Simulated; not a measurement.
## Run report: HfNH3BrCl3, geometry relaxation (part 1 of 2)

HfNH3BrCl3, computed with RKS PBE/def2-SVP.

The input holds or restrains some coordinates. It belongs to a series of runs on one base structure; here: pulled along the bonds that form and break, towards end B. Figures and captions count atoms from 1; the log counts them from 0 in places.

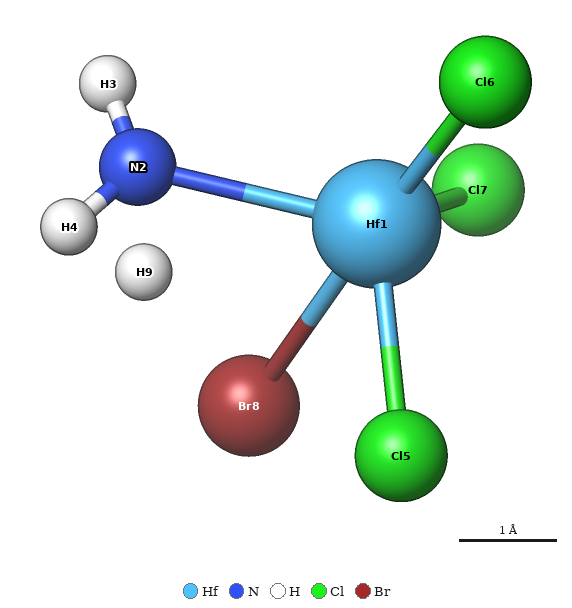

**Figure 1.** The structure as given in the input (ball-and-stick view, seen at a tilt; atoms are numbered from 1 in the order of the input). Sticks mark near contacts. Bond lengths as drawn: Br–Hf 3.00 Å, Cl–Hf 2.52 Å, Hf–N 2.56 Å and H–N 1.06 Å.

Results in brief

```tsv
quantity	value
outcome	converged under the restraints of the input
total energy	−110420.2957 eV
mean-field energy	−110420.2957 eV
largest force (length of the vector) at the end, held atoms and coordinates included	1.583 eV/Å
hardware	4 threads of Arm Neoverse V2, 24 GiB of memory available, shared host
wall time	44 s (CPU time 2.7 min)
peak memory	0.25 GiB
```

Input file
```yaml
crystal:
  periodic: [false, false, false]
  atoms:
    - { symbol: Hf, position_ang: [0.0, 0.0, 0.0] }
    - { symbol: "N", position_ang: [0.0, 0.0, 2.56] }
    - { symbol: H, position_ang: [-0.877, -0.2713, 3.09] }
    - { symbol: H, position_ang: [0.877, 0.2713, 3.09] }
    - { symbol: Cl, position_ang: [2.3764, 0.0, -0.8392] }
    - { symbol: Cl, position_ang: [-1.1869, 2.0563, -0.8392] }
    - { symbol: Cl, position_ang: [-1.1869, -2.0563, -0.8392] }
    - { symbol: Br, position_ang: [1.5658, -2.3777, 0.946] }
    - { symbol: H, position_ang: [0.7644, -1.1607, 2.2892] }
basis:
  gaussian: { orbitals: def2-SVP }
hamiltonian:
  xc: pbe
relax:
  f_tol: 0.15
  max_steps: 25
  restrain:
    - { distance: [0, 7], at: 2.7, k: 30.0 }
    - { distance: [8, 1], at: 1.06, k: 30.0 }
    - { distance: [0, 1], at: 3.41, k: 30.0 }
    - { distance: [8, 7], at: 2.75, k: 30.0 }
```

Launch command:
```bash
dft run input.yaml --threads 4 --pin off --max-ram 5120MiB --backend cpu --events-out ev --progress --plain --runs-dir out
```

What the program printed
```
The last accepted step is kept in [file] (removed where the run ends without a failure and the disk answers)
Engine: dft, aarch64-unknown-linux-gnu
Functional definition: PBE
  parameter kappa = 0.804
  parameter beta = 0.06672455060314922
  exchange = pbe_x(kappa = kappa, mu = beta*pi^2/3)
  correlation = pbe_c(beta = beta)
1590 factors; their error is unknown
mean field evaluation 1: about -110408.9361 eV, gradient 6.0e1 eV
mean field evaluation 2: about -110190.4153 eV, gradient 2.6e2 eV
mean field evaluation 4: about -110412.6804 eV, gradient 4.1e1 eV
mean field evaluation 8: about -110417.4519 eV, gradient 3.2e-1 eV
mean field evaluation 16: about -110417.2999 eV, gradient 1.9e-3 eV
mean field -110417.29992219 eV, -4057.7609286065 hartree, gradient 5.7e-5 eV, S^2 0.000000; 0 other end points of the search recorded, 0 dependent functions left out
the calculation of the forces begins
reference -110417.30000085 eV, -4057.7609314973 hartree; 54, 54 occupied and 93, 93 virtual orbitals, 1590 factors
relax step   1: F+E_penalty+E_count = -110417.29992219 eV  Δ(F+E_penalty+E_count) = +0.000e0 eV  max|allowed force component| = 2.336e0 eV/Å  E_restraint = 22.94002247 eV  max|allowed force component, restraints' pulls added| = 2.393e1 eV/Å  Δτ_max = 0.0000 Å  (32 SCF iters, accepted)
  distance Hf 0 - Br 7 = 3.0000 Å
  distance H 8 - N 1 = 1.4159 Å
  distance Hf 0 - N 1 = 2.5600 Å
  distance H 8 - Br 7 = 1.9818 Å
these checks for a lower state are left out or cut short: starts, cluster_reference, orbital_swaps, neighbouring_geometries, increment
1590 factors; their error is unknown
mean field -110417.60408180 eV, -4057.7721062660 hartree, gradient 2.4e-5 eV, S^2 0.000000; 0 other end points of the search recorded, 0 dependent functions left out
[... from here on the field's lines of each further geometry are left out, up to the last ...]
relax step   2: F+E_penalty+E_count = -110417.60408180 eV  Δ(F+E_penalty+E_count) = -3.042e-1 eV  max|allowed force component| = 4.220e0 eV/Å  E_restraint = 9.38090400 eV  max|allowed force component, restraints' pulls added| = 1.370e1 eV/Å  Δτ_max = 0.1949 Å  (41 SCF iters, accepted)
relax step   3: F+E_penalty+E_count = -110417.79200777 eV  Δ(F+E_penalty+E_count) = -1.879e-1 eV  max|allowed force component| = 3.389e0 eV/Å  E_restraint = 2.28085082 eV  max|allowed force component, restraints' pulls added| = 6.163e0 eV/Å  Δτ_max = 0.1948 Å  (35 SCF iters, accepted)
relax step   4: F+E_penalty+E_count = -110418.42123787 eV  Δ(F+E_penalty+E_count) = -6.292e-1 eV  max|allowed force component| = 2.403e0 eV/Å  E_restraint = 0.10134226 eV  max|allowed force component, restraints' pulls added| = 1.622e0 eV/Å  Δτ_max = 0.1949 Å  (36 SCF iters, accepted)
relax step   5: F+E_penalty+E_count = -110418.67626741 eV  Δ(F+E_penalty+E_count) = -2.550e-1 eV  max|allowed force component| = 6.062e0 eV/Å  E_restraint = 0.02305558 eV  max|allowed force component, restraints' pulls added| = 5.821e0 eV/Å  Δτ_max = 0.1949 Å  (37 SCF iters, accepted)
relax step   6: F+E_penalty+E_count = -110419.41961474 eV  Δ(F+E_penalty+E_count) = -7.433e-1 eV  max|allowed force component| = 2.077e0 eV/Å  E_restraint = 0.01777200 eV  max|allowed force component, restraints' pulls added| = 2.277e0 eV/Å  Δτ_max = 0.1914 Å  (36 SCF iters, accepted)
relax step   7: F+E_penalty+E_count = -110419.73262057 eV  Δ(F+E_penalty+E_count) = -3.130e-1 eV  max|allowed force component| = 1.106e0 eV/Å  E_restraint = 0.02244246 eV  max|allowed force component, restraints' pulls added| = 9.237e-1 eV/Å  Δτ_max = 0.1943 Å  (34 SCF iters, accepted)
relax step   8: F+E_penalty+E_count = -110419.94486804 eV  Δ(F+E_penalty+E_count) = -2.122e-1 eV  max|allowed force component| = 9.835e-1 eV/Å  E_restraint = 0.03290275 eV  max|allowed force component, restraints' pulls added| = 3.730e-1 eV/Å  Δτ_max = 0.1977 Å  (35 SCF iters, accepted)
relax step   9: F+E_penalty+E_count = -110420.03922952 eV  Δ(F+E_penalty+E_count) = -9.436e-2 eV  max|allowed force component| = 9.062e-1 eV/Å  E_restraint = 0.02799168 eV  max|allowed force component, restraints' pulls added| = 1.871e-1 eV/Å  Δτ_max = 0.1999 Å  (36 SCF iters, accepted)
relax step  10: F+E_penalty+E_count = -110420.05075762 eV  Δ(F+E_penalty+E_count) = -1.153e-2 eV  max|allowed force component| = 1.141e0 eV/Å  E_restraint = 0.02510351 eV  max|allowed force component, restraints' pulls added| = 2.023e-1 eV/Å  Δτ_max = 0.1182 Å  (35 SCF iters, accepted)
relax step  11: F+E_penalty+E_count = -110420.06771395 eV  Δ(F+E_penalty+E_count) = -1.696e-2 eV  max|allowed force component| = 1.129e0 eV/Å  E_restraint = 0.02815073 eV  max|allowed force component, restraints' pulls added| = 1.064e-1 eV/Å  Δτ_max = 0.1852 Å  (34 SCF iters, accepted)
relax step  12: F+E_penalty+E_count = -110420.08839290 eV  Δ(F+E_penalty+E_count) = -2.068e-2 eV  max|allowed force component| = 9.998e-1 eV/Å  E_restraint = 0.02200553 eV  max|allowed force component, restraints' pulls added| = 3.017e-1 eV/Å  Δτ_max = 0.1950 Å  (34 SCF iters, accepted)
relax step  13: F+E_penalty+E_count = -110420.11271744 eV  Δ(F+E_penalty+E_count) = -2.432e-2 eV  max|allowed force component| = 8.648e-1 eV/Å  E_restraint = 0.01996145 eV  max|allowed force component, restraints' pulls added| = 5.176e-1 eV/Å  Δτ_max = 0.1918 Å  (35 SCF iters, accepted)
relax step  14: F+E_penalty+E_count = -110420.14968434 eV  Δ(F+E_penalty+E_count) = -3.697e-2 eV  max|allowed force component| = 7.759e-1 eV/Å  E_restraint = 0.02254714 eV  max|allowed force component, restraints' pulls added| = 6.041e-1 eV/Å  Δτ_max = 0.1930 Å  (34 SCF iters, accepted)
relax step  15: F+E_penalty+E_count = -110420.23828415 eV  Δ(F+E_penalty+E_count) = -8.860e-2 eV  max|allowed force component| = 1.092e0 eV/Å  E_restraint = 0.03050027 eV  max|allowed force component, restraints' pulls added| = 1.879e-1 eV/Å  Δτ_max = 0.1971 Å  (34 SCF iters, accepted)
relax step  16: F+E_penalty+E_count = -110420.27621765 eV  Δ(F+E_penalty+E_count) = -3.793e-2 eV  max|allowed force component| = 1.279e0 eV/Å  E_restraint = 0.03435865 eV  max|allowed force component, restraints' pulls added| = 6.716e-2 eV/Å  Δτ_max = 0.2000 Å  (34 SCF iters, accepted)
relax step  17: F+E_penalty+E_count = -110420.27831799 eV  Δ(F+E_penalty+E_count) = -2.100e-3 eV  max|allowed force component| = 1.146e0 eV/Å  E_restraint = 0.03301235 eV  max|allowed force component, restraints' pulls added| = 2.365e-1 eV/Å  Δτ_max = 0.1950 Å  (34 SCF iters, accepted)
relax step  18: F+E_penalty+E_count = -110420.26387022 eV  Δ(F+E_penalty+E_count) = +1.445e-2 eV  max|allowed force component| = 1.250e0 eV/Å  E_restraint = 0.03227458 eV  max|allowed force component, restraints' pulls added| = 8.346e-1 eV/Å  Δτ_max = 0.1949 Å  (35 SCF iters, rejected (line search))
the calculation of the forces begins
reference -110420.29566694 eV, -4057.8710201956 hartree; 54, 54 occupied and 93, 93 virtual orbitals, 1590 factors
relax step  19: F+E_penalty+E_count = -110420.29558966 eV  Δ(F+E_penalty+E_count) = -1.727e-2 eV  max|allowed force component| = 1.336e0 eV/Å  E_restraint = 0.03643746 eV  max|allowed force component, restraints' pulls added| = 2.937e-2 eV/Å  Δτ_max = 0.0974 Å  (29 SCF iters, accepted)
  distance Hf 0 - Br 7 = 2.6590 Å
  distance H 8 - N 1 = 1.0432 Å
  distance Hf 0 - N 1 = 3.3889 Å
  distance H 8 - Br 7 = 2.7543 Å
1590 factors; their error is unknown
mean field evaluation 192: about -110420.2956 eV, gradient 1.5e-5 eV
```

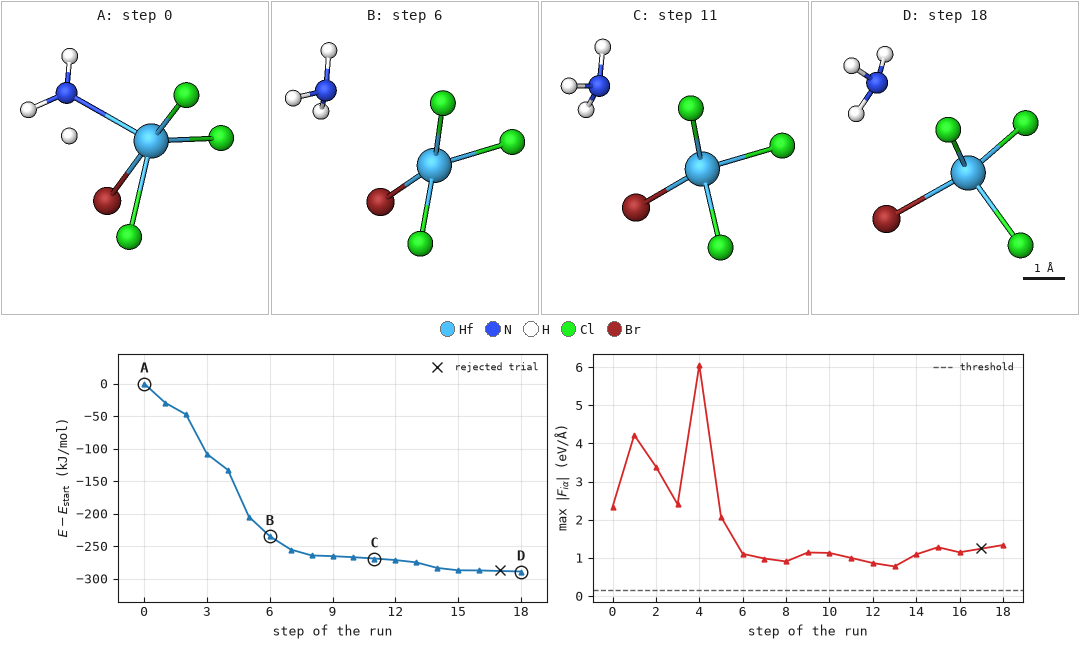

**Figure 2.** Frames of the restrained relaxation (ball-and-stick view, seen at a tilt) above the curves, on which the letters mark them (the first geometry is step 0 here and step 1 in the log).

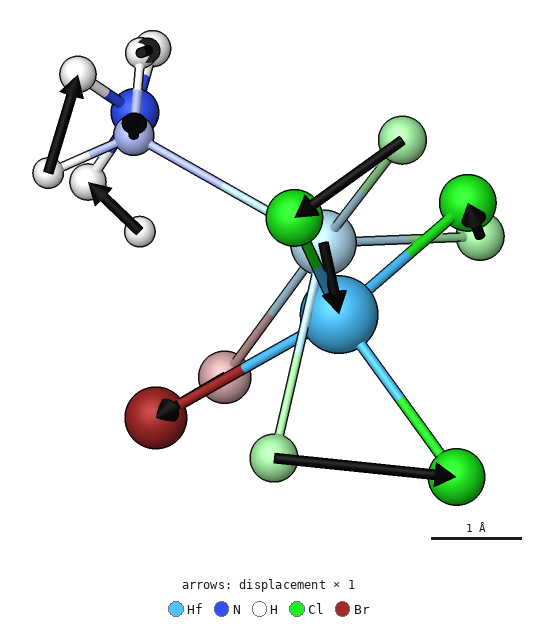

**Figure 3.** Start (faint) and end (solid) with the displacements as black arrows, at true length (ball-and-stick view, seen at a tilt). The two geometries are laid on each other by the best rigid fit. Cl5 moves most after the best rigid fit: 2.05 Å. By element the largest moves are Cl 2.05 Å, Br 1.32 Å, H 1.15 Å, Hf 0.83 Å, N 0.50 Å. Among the contacts that change: Hf1–N2 2.560 → 3.389 Å, N2–H9 1.416 → 1.043 Å, Hf1–Br8 3.000 → 2.659 Å, Hf1–Cl5 2.520 → 2.331 Å. New bonds form: N2–H9 (1.42 → 1.04 Å). Bonds break: Hf1–N2 (2.56 → 3.39 Å). Among the angles that change: Cl6–Hf1–Br8 176.6° → 116.2°, Cl7–Hf1–Br8 72.8° → 115.2°, Cl5–Hf1–Br8 67.2° → 103.3°. Over 18 geometry steps the energy falls by 289.0 kJ/mol. The largest force component goes from 2.3 to 1.3 eV/Å. The line search rejected the trial step at point 17 (counted from 0) and went back. (Atoms are counted from 1 in the order of the input.)

```
mean field -110420.29558966 eV, -4057.8710173553 hartree, gradient 1.8e-5 eV, S^2 0.000000; 1 other end points of the search recorded, 0 dependent functions left out
the calculation of the forces begins
reference -110420.29566694 eV, -4057.8710201956 hartree; 54, 54 occupied and 93, 93 virtual orbitals, 1590 factors
Total energy: -110420.29566694 eV, -4057.8710201956 hartree
Atom 0 at     0.618778    -0.343339    -0.466757 Å, force     0.615433    -0.584861     1.336136 eV/Å
Atom 1 at    -0.321426    -0.356462     2.789051 Å, force     0.537190    -0.280218    -0.478503 eV/Å
Atom 2 at    -1.172373    -0.814383     3.140055 Å, force     0.025451     0.000861    -0.017501 eV/Å
Atom 3 at    -0.191694     0.505733     3.334120 Å, force    -0.006713    -0.020516    -0.012715 eV/Å
Atom 4 at     1.591715    -0.478902    -2.580442 Å, force    -0.000962    -0.005293    -0.004572 eV/Å
Atom 5 at     0.437787     1.964439    -0.102564 Å, force     0.007995    -0.002006    -0.003950 eV/Å
Atom 6 at    -1.457404    -1.388372    -0.745898 Å, force    -0.012810    -0.004760    -0.002736 eV/Å
Atom 7 at     2.341680    -1.646641     1.083505 Å, force    -0.685033     0.561374    -0.813256 eV/Å
Atom 8 at     0.485738    -0.980474     3.006531 Å, force    -0.480551     0.335419    -0.002902 eV/Å
Dipole moment:    -0.247151     0.041093     0.628988 e Å
```

Trajectory as extended XYZ (Å, eV, eV/Å), 19 frames, from step=1 to step=19
```
9
Properties=species:S:1:pos:R:3:forces:R:3 step=1 energy=-110417.29992
Hf    0.0000    0.0000    0.0000    1.3228  -1.8532   0.2325
N     0.0000    0.0000    2.5600    1.9384  -2.3361  -2.1358
H    -0.8770   -0.2713    3.0900    1.3903   0.4277  -0.1235
H     0.8770    0.2713    3.0900   -1.6197   0.4825   0.0264
Cl    2.3764    0.0000   -0.8392   -2.0017   1.1569  -0.0086
Cl   -1.1869    2.0563   -0.8392    0.8909  -1.5596   0.7141
Cl   -1.1869   -2.0563   -0.8392    0.3518   2.1429   0.3581
Br    1.5658   -2.3777    0.9460   -0.6275   0.5145   1.2177
H     0.7644   -1.1607    2.2892   -1.6453   1.0244  -0.2809
```
